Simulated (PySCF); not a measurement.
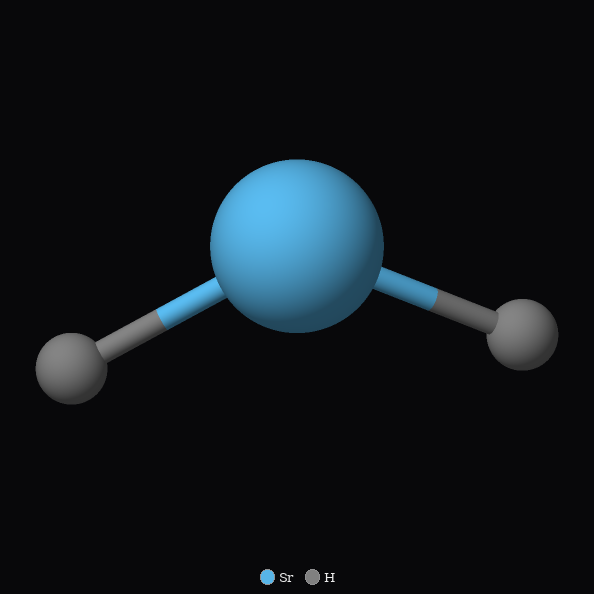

The geometry was computed by an optimisation with PBE0/def2-TZVP with core potentials. Properties computed with RKS-based PBE0, Sr def2-TZVP with ECP28, H def2-TZVP; scalar-relativistic core potentials; density fitting (PySCF 2.14.0).

Q: What is the HOMO–LUMO gap?

A: 3.75 eV.

Q: Give the HOMO energy (Kohn–Sham orbital) at this level.

A: −5.42 eV.

Q: What is the dipole moment?

A: 6.22 D.

Q: What is the mean static polarisability?

A: 55.4 bohr³.

The PySCF run behind this (3 atoms in its input) took 5.4 s on 4 threads (processor not recorded).
